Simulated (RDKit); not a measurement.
**CH$_{8}$BFSi$_{2}$: geometry relaxation**

System: CH$_{8}$BFSi$_{2}$, SMILES FB([SiH3])C[SiH3].
Method: UFF (RDKit 2026.09.1).

The geometry comes from this level: PBE0-D4/def2-TZVP.

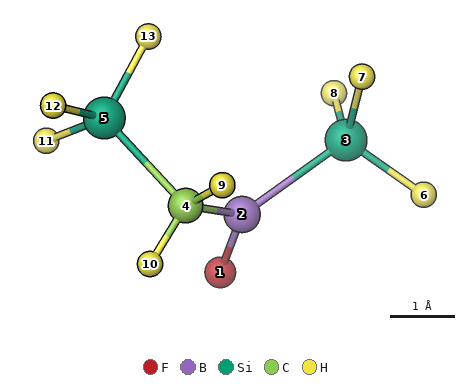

Fig. 1: The structure as given in the input (ball-and-stick view, seen at a tilt; atoms are numbered from 1 in the order of the input). Bond lengths as drawn: B–C 1.55 Å, B–F 1.33 Å, B–Si 2.04 Å, C–H 1.09 Å, C–Si 1.89 Å and H–Si 1.49 Å.

Input (job.py):
```python
import json
import numpy as np
from rdkit import Chem
from rdkit.Chem import AllChem

m = Chem.MolFromMolFile("mol.sdf", removeHs=False)
symbols = [a.GetSymbol() for a in m.GetAtoms()]
start = m.GetConformer().GetPositions().copy()

ff = AllChem.UFFGetMoleculeForceField(m)
e0 = ff.CalcEnergy()
print(f"start   E = {e0:.5f} kcal/mol")
path, flag, n = [], 1, 0
while flag and n < 2000:
    flag = ff.Minimize(maxIts=50, forceTol=0.0001)
    n += 50
    path.append((n, ff.CalcEnergy(), m.GetConformer().GetPositions().tolist()))
    print(f"{n:5d}   E = {path[-1][1]:.5f} kcal/mol")
print("converged" if flag == 0 else "iteration limit reached")
final = m.GetConformer().GetPositions()
for a, p in zip(symbols, final):
    print(f"{a:<2} {p[0]:11.5f} {p[1]:11.5f} {p[2]:11.5f}")
print(f"energy gained {e0 - path[-1][1]:.4f} kcal/mol")
json.dump(dict(symbols=symbols, start=start.tolist(), start_energy=e0, energy=path[-1][1], final=final.tolist(), path=path, success=flag == 0), open("results.json", "w"))
```

File mol.sdf:
```

     RDKit          3D

 13 12  0  0  0  0  0  0  0  0999 V2000
   -2.0696    0.0205    0.8845 F   0  0  0  0  0  0  0  0  0  0  0  0
   -0.7836    0.2905    0.6512 B   0  0  0  0  0  0  0  0  0  0  0  0
    0.5470   -0.2319    2.1098 Si  0  0  0  0  0  4  0  0  0  0  0  0
   -0.4002    0.9132   -0.7098 C   0  0  0  0  0  0  0  0  0  0  0  0
    0.1017   -0.4608   -1.9071 Si  0  0  0  0  0  4  0  0  0  0  0  0
    0.2429    0.5087    3.3667 H   0  0  0  0  0  0  0  0  0  0  0  0
    1.9462    0.0839    1.7102 H   0  0  0  0  0  0  0  0  0  0  0  0
    0.4605   -1.6893    2.4055 H   0  0  0  0  0  0  0  0  0  0  0  0
    0.4802    1.5588   -0.6344 H   0  0  0  0  0  0  0  0  0  0  0  0
   -1.2267    1.4603   -1.1750 H   0  0  0  0  0  0  0  0  0  0  0  0
   -1.0462   -1.3680   -2.1631 H   0  0  0  0  0  0  0  0  0  0  0  0
    0.5493    0.1352   -3.1921 H   0  0  0  0  0  0  0  0  0  0  0  0
    1.2187   -1.2558   -1.3317 H   0  0  0  0  0  0  0  0  0  0  0  0
  2  1  1  0
  3  2  1  0
  4  2  1  0
  5  4  1  0
  6  3  1  0
  7  3  1  0
  8  3  1  0
  9  4  1  0
 10  4  1  0
 11  5  1  0
 12  5  1  0
 13  5  1  0
M  END
$$$$
```

Command:
```bash
python job.py
```

What the program printed:
```
start   E = 7.62337 kcal/mol
   50   E = -1.23480 kcal/mol
converged
F     -2.23503     0.30779     1.10794
B     -0.84697     0.29471     0.70792
Si     0.49814    -0.32493     1.96917
C     -0.42783     0.90008    -0.70238
Si     0.24312    -0.43935    -1.82274
H      0.42069     0.47742     3.19873
H      1.83409    -0.17986     1.37218
H      0.25302    -1.73948     2.28607
H      0.34163     1.68623    -0.55769
H     -1.31844     1.35118    -1.18637
H     -0.77773    -1.48122    -2.00923
H      0.58842     0.14573    -3.12653
H      1.44707    -1.03300    -1.22238
energy gained 8.8582 kcal/mol
```

Summary:

- outcome: converged
- total energy: −0.001968 hartree
- hardware: 1 thread of Arm Neoverse V1, 24 GiB of memory available, shared host
- peak memory: 0.075 GiB

Timing: the RDKit run behind this (13 atoms in its input) took 0.2 s on one thread of Arm Neoverse V1. The machine was shared, so the time is rough.
